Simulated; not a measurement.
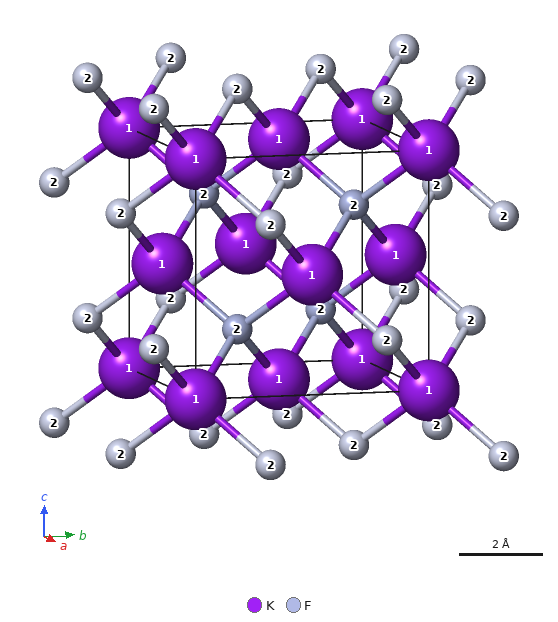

*The structure as given in the input (ball-and-stick view of the cell 4 times as large as that of the calculation, set on its symmetry axes, seen slightly off an axis; neighbours outside the cell are drawn fainter; atoms are numbered from 1 in the order of the input). An atom can appear more than once, as a periodic image.*

# KF: single-point calculation

The run: single-point calculation of KF (F-43m, 2 atoms in the cell). Method and program: DFT, PBE, plane waves, PAW, no spin polarisation.

The structure was built on a prototype by a generator. The geometry comes from this level: r2SCAN. It belongs to a series of runs on one base structure; here: scf.occupations = gaussian 0.2. Figures and captions count atoms from 1; the log counts them from 0 in places.

Input file:
```yaml
crystal:
  lattice:
    - [0.0, 2.9354014298, 2.9354014298]
    - [2.9354014298, 0.0, 2.9354014298]
    - [2.9354014298, 2.9354014298, 0.0]
  atoms:
    - { symbol: K, position: [0.0, 0.0, 0.0] }
    - { symbol: F, position: [0.25, 0.25, 0.25] }
kpoints:
  mp_grid: { grid: [6, 6, 6] }
hamiltonian:
  xc: pbe
scf:
  occupations: { method: gaussian, width: 0.2 }
  n_extra_bands: 4
output:
  forces: true
  stress: true
  eigenvalues: true
```

Run as:
```bash
dft run input.yaml --threads 4 --pin off --max-ram 3686MiB --backend cpu --events-out ev --progress --plain --runs-dir out
```

What the program printed:
```
scf.n_extra_bands = 4 over 8 filled bands (N_el = 16.0): the run solves 12 bands
Engine: dft, aarch64-unknown-linux-gnu
Pseudopotentials: kind: paw
Pseudopotential: K, paw, valence charge 9, recommended cutoff 420 eV (normal), K.paw
Pseudopotential: F, paw, valence charge 7, recommended cutoff 420 eV (normal), F.paw
Functional definition: PBE
  parameter kappa = 0.804
  parameter beta = 0.06672455060314922
  exchange = pbe_x(kappa = kappa, mu = beta*pi^2/3)
  correlation = pbe_c(beta = beta)
Crystal: 2 atoms, lattice volume = 50.586 Å³
Basis set: ecut = 420 eV, 965 PW (Γ), exchange–correlation on 60×60×60 points (8 copies of the dense FFT grid, shifted against one another)
Bands: 12, of which v1, the nominal top of the filled ones, is band 8 counted from 1 (7 counted from 0)
Symmetry: 24 space group operations
Space group: F-43m (ITA 216), of the structure as read, at distance tolerance 3.7e-5 Å
k-points: 16 of 216 (time reversal used)
Non-local potential: K, projectors of the file, l = 0: 3, l = 1: 2, l = 2: 2
Non-local potential: F, projectors of the file, l = 0: 2, l = 1: 2, l = 2: 1
PAW form: soft (Blöchl's): semilocal exchange-correlation on the pseudo side does not see the compensation charge
PAW one-centre angular grid: K, 110 points (default); XC on 64 Gauss nodes
PAW one-centre angular grid: F, 110 points (default); XC on 64 Gauss nodes
Initial density: superposition of atomic densities (neutral atoms: chi_scale 0, normalization atom), corrected by the library's trained network
Initial wavefunctions: pseudopotential atomic-orbital guess
Functional: x = pbe(κ = 0.804, μ = 0.2195149727645171), c = pbe(β = 0.06672455060314922)
SCF iter   1: F=—  HF=-2348.627799 eV  |F-HF|=—  |Δ(HF+E_count)|=         —  Δρ=8.32e-4  dr2=3.49e-4  ethr=1.77e-3  ⟨swp⟩=5.0  Hψ=1176  notcnv=0
preconditioner: auto → none  [insulator: Δε(μ)=5.175 eV  Ē_g=16.814 eV  σ=0.200 eV  W_gap=1.00  n_scr=14 (ndim 8)  ℏωp=19.5 eV  f_vac=0.316  D(μ)=0.00/eV (n_scr^D=0)  ε∞_Penn≈2.3]
SCF iter   2: F=—  HF=-2348.627967 eV  |F-HF|=—  |Δ(HF+E_count)|=   1.69e-4  Δρ=1.17e-3  dr2=4.18e-4  ethr=2.18e-6  ⟨swp⟩=2.1  Hψ=441  notcnv=0
SCF iter   3: F=—  HF=-2348.627924 eV  |F-HF|=—  |Δ(HF+E_count)|=   4.36e-5  Δρ=2.91e-4  dr2=1.97e-5  ethr=2.18e-6  ⟨swp⟩=2.0  Hψ=240  notcnv=0
SCF iter   4: F=—  HF=-2348.628117 eV  |F-HF|=—  |Δ(HF+E_count)|=   1.93e-4  Δρ=1.11e-4  dr2=5.25e-6  ethr=1.23e-7  ⟨swp⟩=2.0  Hψ=288  notcnv=0
SCF iter   5: F=—  HF=-2348.628117 eV  |F-HF|=—  |Δ(HF+E_count)|=   3.82e-7  Δρ=5.18e-5  dr2=1.01e-6  ethr=3.28e-8  ⟨swp⟩=2.0  Hψ=270  notcnv=0
SCF iter   6: F=—  HF=-2348.628117 eV  |F-HF|=—  |Δ(HF+E_count)|=   1.34e-7  Δρ=2.45e-5  dr2=2.17e-7  ethr=6.32e-9  ⟨swp⟩=2.0  Hψ=239  notcnv=0
SCF iter   7: F=-2348.628117 eV  HF=-2348.628117 eV  |F-HF|=1.16e-9  |Δ(HF+E_count)|=   4.98e-8  Δρ=1.93e-6  dr2=1.49e-9  ethr=6.25e-10  ⟨swp⟩=5.0  Hψ=910  notcnv=0
SCF 1 converged in 7 iterations: F = -2348.628117 eV  dr2 = 1.49e-9
  greatest PAW one-centre occupation: 0.987 electrons in one spin orbital (limit 2), on the K atom at site 0 (counted from 0), in its partial waves of l = 0
SCF converged after 7 iterations
Free energy (F): -2348.628117 eV
Harris-Foulkes:  -2348.628117 eV  (|F-HF|=1.16e-9)
Internal energy: -2348.628117 eV  (E = F + TS)
E sigma→0 (E₀):  -2348.628117 eV
Fermi energy:    2.160315 eV
--- Per-component energies (eV) ---
  E_band       = -155.382509
  E_kinetic    = 462.124379
  E_local      = -1346.802059  (includes V_loc(G=0)·N_el)
  E_nonlocal   = 85.990525
  E_hartree    = 503.445309
  E_xc         = -216.321574
  E_vxc        = -268.883480  (∫ρ·V_xc dr)
  E_paw        = -982.188157  (= ΣΔE_a)
  E_vpaw       = -94.703460  (= ΣTr[D̂ρ^β])
  E_aug_tail   = 0.002048  (compensation charges beyond the density's cutoff)
  E_ewald      = -854.878586
  E_smearing   = -0.000000  (= −TS)
  E_closure    = -0.000000  (closes the sum)
  Σ components = -2348.628117   (vs F -2348.628117, Δ=0.00e0)
--- Forces (eV/Å), atoms counted from 1 ---
  atom   1  K      0.00000000    -0.00000000     0.00000000
  atom   2  F     -0.00000000     0.00000000     0.00000000
  max |Σ_I F_I| component: 4.63e-17 eV/Å
--- Stress (GPa, compression-positive) ---
        0.909230      -0.000000      -0.000000
       -0.000000       0.909230       0.000000
       -0.000000       0.000000       0.909230
  P = ⅓ Tr σ = 0.9092 GPa (9.092 kbar)
--- Band table (eV; the first three rows and the last of 16) ---
  k-point 0: bands = ["-26.6132", "-18.9613", "-10.0177", "-10.0177", "-10.0177", "-0.6463", "-0.6463", "-0.6463", "4.7340", "11.2916", "11.2916", "11.4306"]
  k-point 1: bands = ["-26.6029", "-18.9817", "-10.0452", "-10.0300", "-10.0300", "-0.6899", "-0.6222", "-0.6222", "5.2733", "10.8670", "10.8670", "10.9760"]
  k-point 2: bands = ["-26.5822", "-19.0223", "-10.1028", "-10.0542", "-10.0542", "-0.7164", "-0.5759", "-0.5759", "6.5244", "9.8467", "10.5475", "10.5475"]
  k-point 15: bands = ["-26.5581", "-19.0687", "-10.1973", "-10.1457", "-9.9854", "-0.7743", "-0.5360", "-0.4355", "7.8499", "8.1497", "11.2814", "11.6474"]
```

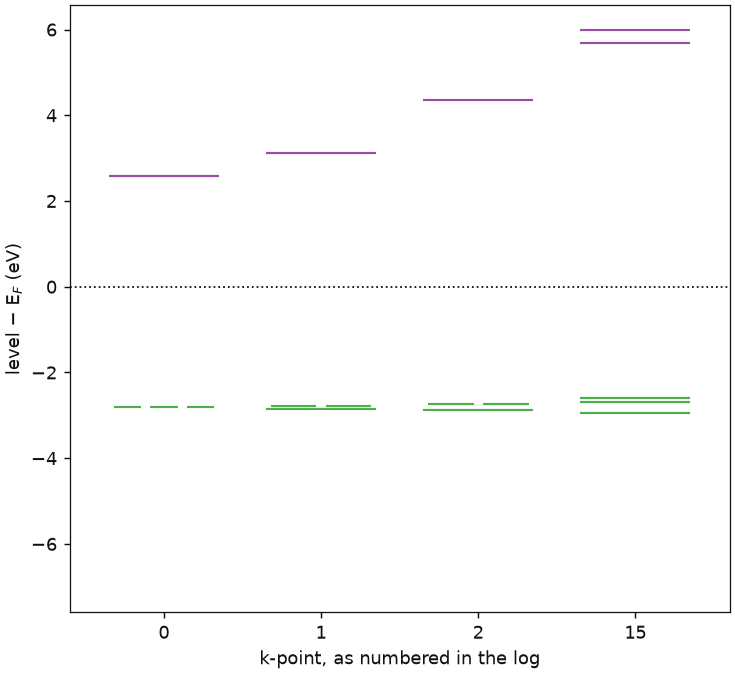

*Kohn–Sham levels near the Fermi level (dotted) at the few k-points that the log prints; levels within 0.02 eV of each other stand side by side.*

Among these points the highest filled and lowest empty levels are 5.17 eV apart, which is the gap on the mesh.

Summary:

- outcome: converged
- space group (tolerance 0.01 Å): F-43m (216)
- electrons treated: 16
- free energy: −2348.6281 eV
- Fermi energy: 2.160 eV
- gap on the k-point mesh: 5.17 eV
- pressure: 0.91 GPa
- largest force (length of the vector): under 0.001 eV/Å
- hardware: 4 threads of Arm Neoverse V1, 112 GiB of memory available, shared host
- peak memory: 0.28 GiB

Notes:

Settings chosen away from the usual ones: scf.occupations = gaussian 0.2.

Time and hardware: the run behind this (2 atoms in its input) took 0.45 s on 4 threads of Arm Neoverse V1. The machine was shared with other jobs. The program was a development build.
